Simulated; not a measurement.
# CH3Cl + Li: molecular dynamics

Purpose: to follow the two partners and see whether they stay together, part or react. The start is relaxed first. Runs: 150 steps of 0.5 fs at constant energy (fourth-order Milne integrator), with velocities drawn for 1500 K; 150 steps of 0.25 fs under a Langevin thermostat, set from 1500 K to 4500 K by a schedule. SMILES of the start: [Li+].CCl.

Program: an electronic-structure code. Level of theory: UHF/def2-SVP. These are calculated values, not measurements.

## 1. The structure to begin with

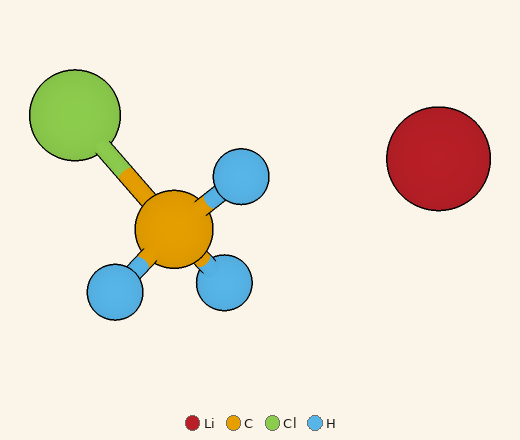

Start, viewed from a chosen angle; lithium red, carbon amber, chlorine green, hydrogen blue.

As a file:

```xyz
6

Li    0.0478   -0.0283   -2.6201
C    -0.1034   -0.0792    0.4451
Cl    0.9358    0.9622    1.4447
H     0.4090   -0.2251   -0.5373
H    -1.0699    0.4094    0.3263
H    -0.2193   -1.0390    0.9413
```

## 2. Preparing the start

Contents of input.yaml:

```yaml
crystal:
  periodic: [false, false, false]
  atoms:
    - { symbol: Li, position_ang: [0.0478, -0.0283, -2.6201] }
    - { symbol: C, position_ang: [-0.1034, -0.0792, 0.4451] }
    - { symbol: Cl, position_ang: [0.9358, 0.9622, 1.4447] }
    - { symbol: H, position_ang: [0.409, -0.2251, -0.5373] }
    - { symbol: H, position_ang: [-1.0699, 0.4094, 0.3263] }
    - { symbol: H, position_ang: [-0.2193, -1.039, 0.9413] }
total_charge: 1
magnetization:
  spin_polarized: true
basis:
  gaussian: { orbitals: def2-SVP }
hamiltonian:
  xc: hf
relax:
  f_tol: 0.02
  max_steps: 40
output:
  orbitals: {}
```

Run with:

```
$ dft run input.yaml --threads 1 --pin off --max-ram 2048MiB --backend cpu --events-out ev --progress --plain --runs-dir out
```

The program printed, cut to the lines that bear on the results:

```text
Warning: RAYON_NUM_THREADS=1 ignored (pool sized by the plan → 1); use --threads N
[...]
Functional definition: HF
[...]
642 factors; integrals over basis functions are off by at most 4.6e-4 eV
[...]
mean field -13773.41292276 eV, -506.1635889567 hartree, gradient 3.9e-5 eV, S^2 0.000000; 0 other end points of the search recorded, 0 dependent functions left out
[...]
reference -13773.41292276 eV, -506.1635889567 hartree; 14, 14 occupied and 42, 42 virtual orbitals, 642 factors
relax step   1: F+E_penalty+E_count = -13773.41292276 eV  Δ(F+E_penalty+E_count) = +0.000e0 eV  max|allowed force component| = 5.451e-1 eV/Å  Δτ_max = 0.0000 Å  (37 SCF iters, accepted)
[...]
relax step   3: F+E_penalty+E_count = -13773.49742656 eV  Δ(F+E_penalty+E_count) = -5.416e-2 eV  max|allowed force component| = 2.744e-1 eV/Å  Δτ_max = 0.1951 Å  (33 SCF iters, accepted)
[...]
relax step   5: F+E_penalty+E_count = -13773.69135358 eV  Δ(F+E_penalty+E_count) = -1.032e-1 eV  max|allowed force component| = 8.601e-1 eV/Å  Δτ_max = 0.1921 Å  (34 SCF iters, accepted)
[...]
relax step   7: F+E_penalty+E_count = -13774.17391289 eV  Δ(F+E_penalty+E_count) = -2.583e-1 eV  max|allowed force component| = 5.110e-1 eV/Å  Δτ_max = 0.1955 Å  (33 SCF iters, accepted)
[...]
relax step   9: F+E_penalty+E_count = -13774.45590420 eV  Δ(F+E_penalty+E_count) = -1.093e-1 eV  max|allowed force component| = 2.385e-1 eV/Å  Δτ_max = 0.1962 Å  (33 SCF iters, accepted)
[...]
relax step  10: F+E_penalty+E_count = -13774.53794314 eV  Δ(F+E_penalty+E_count) = -8.204e-2 eV  max|allowed force component| = 4.797e-1 eV/Å  Δτ_max = 0.1952 Å  (34 SCF iters, accepted)
[...]
642 factors; integrals over basis functions are off by at most 4.9e-4 eV
mean field -13774.59590438 eV, -506.2070627296 hartree, gradient 3.3e-5 eV, S^2 0.000000; 0 other end points of the search recorded, 0 dependent functions left out
[...]
reference -13774.59590438 eV, -506.2070627296 hartree; 14, 14 occupied and 42, 42 virtual orbitals, 642 factors
```

## 3. The log goes on: start relaxed

Output, continued, cut to the lines that bear on the results:

```text
relax step  11: F+E_penalty+E_count = -13774.59590438 eV  Δ(F+E_penalty+E_count) = -5.796e-2 eV  max|allowed force component| = 1.994e-1 eV/Å  Δτ_max = 0.1949 Å  (34 SCF iters, accepted)
[...]
relax step  17: F+E_penalty+E_count = -13774.61654655 eV  Δ(F+E_penalty+E_count) = -1.622e-4 eV  max|allowed force component| = 2.281e-2 eV/Å  Δτ_max = 0.0145 Å  (30 SCF iters, accepted)
[...]
relax step  18: F+E_penalty+E_count = -13774.61663583 eV  Δ(F+E_penalty+E_count) = -8.928e-5 eV  max|allowed force component| = 8.329e-3 eV/Å  Δτ_max = 0.0167 Å  (29 SCF iters, accepted)
642 factors; integrals over basis functions are off by at most 6.2e-4 eV
mean field -13774.61663583 eV, -506.2078245961 hartree, gradient 1.9e-5 eV, S^2 0.000000; 1 other end points of the search recorded, 0 dependent functions left out
[...]
reference -13774.61663583 eV, -506.2078245961 hartree; 14, 14 occupied and 42, 42 virtual orbitals, 642 factors
Total energy: -13774.61663583 eV, -506.2078245961 hartree
Atom 0 at     0.965527     1.492974    -2.242520 Å, force    -0.000273     0.000195    -0.000205 eV/Å
Atom 1 at    -0.327062    -0.415232     0.497742 Å, force     0.008329     0.005155     0.001762 eV/Å
Atom 2 at     0.976301     0.749741    -0.067152 Å, force    -0.007276    -0.007016     0.002574 eV/Å
Atom 3 at    -0.249518    -1.305388    -0.113200 Å, force     0.001915    -0.002607    -0.004199 eV/Å
Atom 4 at    -1.277930     0.090631     0.390414 Å, force    -0.004272     0.004289    -0.002528 eV/Å
Atom 5 at    -0.087318    -0.612726     1.534716 Å, force     0.001576    -0.000016     0.002596 eV/Å
Dipole moment:    -0.090001     0.484437    -1.596771 e Å
```

Run time: 15 s. Hardware: 1 thread of an Arm CPU, shared host; peak memory 0.11 GiB.

The steps of the relaxation:

```csv
step,energy from step 1 (eV),largest force component (eV/Å)
1,0.0000,0.5451
2,-0.0303,0.2874
3,-0.0845,0.2744
4,-0.1753,0.4318
5,-0.2784,0.8601
6,-0.5027,0.6383
7,-0.7610,0.5110
8,-0.9337,0.3629
9,-1.0430,0.2385
10,-1.1250,0.4797
11,-1.1830,0.1994
12,-1.1975,0.1661
13,-1.2002,0.2483
14,-1.2029,0.0099
15,-1.2032,0.0325
16,-1.2035,0.0379
17,-1.2036,0.0228
18,-1.2037,0.0083
```

Step 1 is the start.

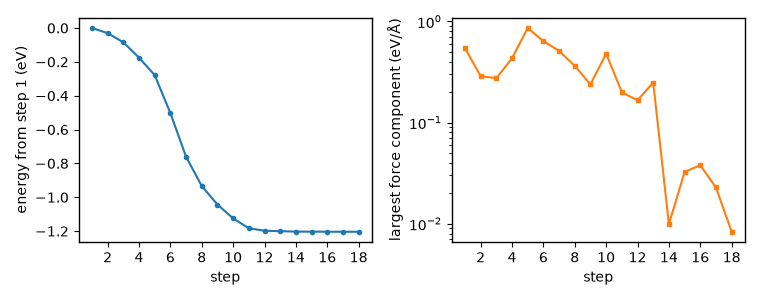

How energy and force went from step to step.

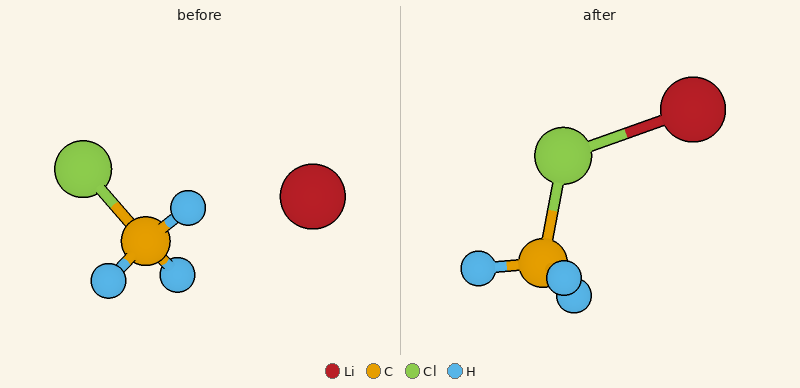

Before and after, at one scale.

After: Bond lengths: Li1–Cl3 2.299 Å, C2–Cl3 1.837 Å, C2–H4 1.082 Å, C2–H5 1.082 Å, C2–H6 1.082 Å. Angles: Li1–Cl3–C2 119.5°, Cl3–C2–H4 107.3°, Cl3–C2–H5 107.2°, Cl3–C2–H6 104.7°, H4–C2–H5 113.0°, H4–C2–H6 112.0°, H5–C2–H6 112.0°.

Pairs that crossed the distance rule for bonds on the way: came closer Li1–Cl3.

## 4. Run 1

150 steps of 0.5 fs at constant energy (fourth-order milne integrator), with velocities drawn for 1500 K, from the relaxed start. H is given a mass of 2.014 u.

Contents of input.yaml:

```yaml
crystal:
  periodic: [false, false, false]
  atoms:
    - { symbol: Li, position_ang: [0.965527, 1.492974, -2.24252] }
    - { symbol: C, position_ang: [-0.327062, -0.415232, 0.497742] }
    - { symbol: Cl, position_ang: [0.976301, 0.749741, -0.067152] }
    - { symbol: H, position_ang: [-0.249518, -1.305388, -0.1132] }
    - { symbol: H, position_ang: [-1.27793, 0.090631, 0.390414] }
    - { symbol: H, position_ang: [-0.087318, -0.612726, 1.534716] }
total_charge: 1
magnetization:
  spin_polarized: true
basis:
  gaussian: { orbitals: def2-SVP }
hamiltonian:
  xc: hf
md:
  timestep: 0.5
  n_steps: 150
  ensemble: nve_milne
  temperature: 1500.0
  initial_velocities: maxwell_boltzmann
  seed: 978961
  masses: [{ species: H, mass: 2.014 }]
```

Run with:

```
$ dft run input.yaml --threads 1 --pin off --max-ram 2048MiB --backend cpu --events-out ev --progress --plain --runs-dir out
```

The program printed, cut to the lines that bear on the results:

```text
Warning: RAYON_NUM_THREADS=1 ignored (pool sized by the plan → 1); use --threads N
[...]
[... 1 set-up line as earlier in the session ...]
[...]
642 factors; integrals over basis functions are off by at most 3.1e-4 eV
[...]
mean field -13774.61664227 eV, -506.2078248331 hartree, gradient 6.2e-5 eV, S^2 0.000000; 0 other end points of the search recorded, 0 dependent functions left out
[...]
reference -13774.61664227 eV, -506.2078248331 hartree; 14, 14 occupied and 42, 42 virtual orbitals, 642 factors
md step     0: t =     0.00 fs  T =  1500.0 K  F+E_penalty+E_count = -13774.61664227 eV  E_kin = 0.775560 eV  conserved = -13773.84108228 eV  (37 SCF iters)
[...]
md step    18: t =     9.00 fs  T =   401.5 K  F+E_penalty+E_count = -13774.04865000 eV  E_kin = 0.207576 eV  conserved = -13773.84107396 eV  (29 SCF iters)
[...]
md step    36: t =    18.00 fs  T =   710.7 K  F+E_penalty+E_count = -13774.20856671 eV  E_kin = 0.367485 eV  conserved = -13773.84108168 eV  (29 SCF iters)
[...]
md step    54: t =    27.00 fs  T =   996.7 K  F+E_penalty+E_count = -13774.35644577 eV  E_kin = 0.515312 eV  conserved = -13773.84113403 eV  (36 SCF iters)
[...]
md step    72: t =    36.00 fs  T =   572.6 K  F+E_penalty+E_count = -13774.13714520 eV  E_kin = 0.296061 eV  conserved = -13773.84108452 eV  (31 SCF iters)
md step    73: t =    36.50 fs  T =   533.8 K  F+E_penalty+E_count = -13774.11710462 eV  E_kin = 0.276008 eV  conserved = -13773.84109671 eV  (30 SCF iters)
md step    74: t =    37.00 fs  T =   524.3 K  F+E_penalty+E_count = -13774.11220321 eV  E_kin = 0.271107 eV  conserved = -13773.84109640 eV  (38 SCF iters)
```

## 5. The log goes on: dynamics from the start

Output, continued, cut to the lines that bear on the results:

```text
md step    75: t =    37.50 fs  T =   544.3 K  F+E_penalty+E_count = -13774.12254868 eV  E_kin = 0.281441 eV  conserved = -13773.84110773 eV  (31 SCF iters)
[...]
md step    94: t =    47.00 fs  T =  1017.8 K  F+E_penalty+E_count = -13774.36737702 eV  E_kin = 0.526252 eV  conserved = -13773.84112478 eV  (37 SCF iters)
[...]
md step   113: t =    56.50 fs  T =   331.9 K  F+E_penalty+E_count = -13774.01275034 eV  E_kin = 0.171607 eV  conserved = -13773.84114348 eV  (31 SCF iters)
[...]
md step   132: t =    66.00 fs  T =   549.0 K  F+E_penalty+E_count = -13774.12497074 eV  E_kin = 0.283852 eV  conserved = -13773.84111889 eV  (30 SCF iters)
[...]
md step   149: t =    74.50 fs  T =   852.4 K  F+E_penalty+E_count = -13774.28179901 eV  E_kin = 0.440724 eV  conserved = -13773.84107475 eV  (36 SCF iters)
[...]
md step   150: t =    75.00 fs  T =   816.1 K  F+E_penalty+E_count = -13774.26301087 eV  E_kin = 0.421946 eV  conserved = -13773.84106496 eV  (39 SCF iters)
Total energy: -13774.26301087 eV, -506.1948291186 hartree
Atom 0 at     1.332679     1.708365    -2.532656 Å, force    -0.140455    -0.246526     0.453645 eV/Å
Atom 1 at    -0.285098    -0.485103     0.616249 Å, force    -0.891185     1.179077     2.400809 eV/Å
Atom 2 at     0.890783     0.744364    -0.080034 Å, force     0.253749    -0.448483    -0.098490 eV/Å
Atom 3 at    -0.467478    -1.298683    -0.021212 Å, force     0.224290    -0.917769    -1.319030 eV/Å
Atom 4 at    -1.201625     0.118098     0.723414 Å, force     0.486844    -0.565782     0.114826 eV/Å
Atom 5 at     0.044185    -0.877769     1.629498 Å, force     0.066758     0.999483    -1.551760 eV/Å
Dipole moment:     0.297167     0.712494    -1.902996 e Å
```

It took 80 s on 1 thread of an Arm CPU, shared host; peak memory 0.22 GiB.

## 6. Frames and traces

One step in 11; energies are changes from step 0:

```csv
time (fs),T (K),potential energy change (meV/atom),total energy change (meV/atom),closest contact of the partners (Å)
0.0,1500,0.0,0.00,2.30
5.5,719,67.3,0.00,2.17
11.0,467,89.0,0.00,2.07
16.5,769,63.0,-0.01,2.04
22.0,513,85.0,0.00,2.08
27.5,1030,40.5,0.00,2.17
33.0,1057,38.2,0.00,2.29
38.5,652,73.1,0.00,2.41
44.0,1025,40.9,-0.01,2.52
49.5,440,91.3,0.00,2.61
55.0,428,92.3,-0.01,2.68
60.5,1017,41.6,-0.01,2.71
66.0,549,81.9,-0.01,2.71
71.5,281,105.0,-0.01,2.69
75.0,816,58.9,0.00,2.67
```

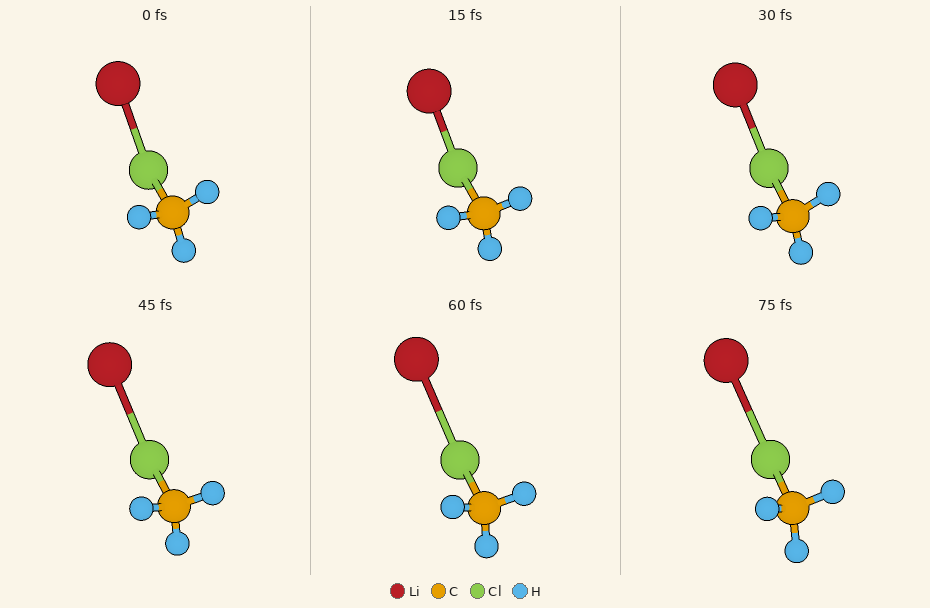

The system at six times, viewed from a free direction. Sticks join atoms within a bonding distance in each frame.

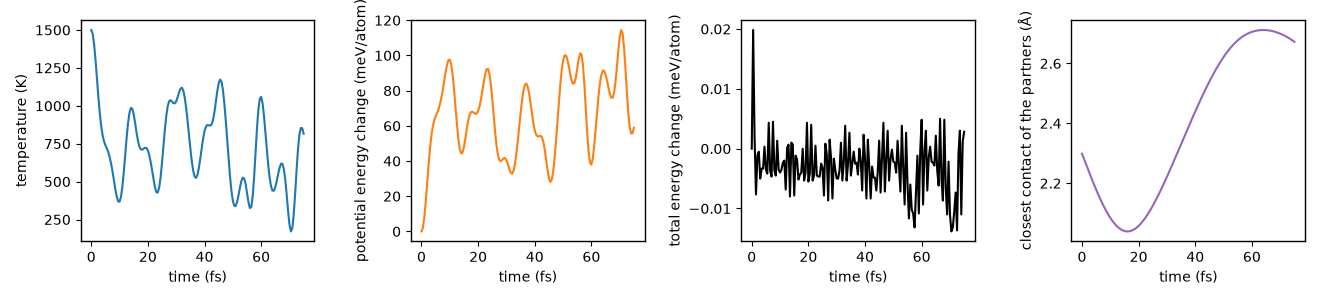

Time series of the run, each on its own scale.

(Part 1 of 2 ends here.)
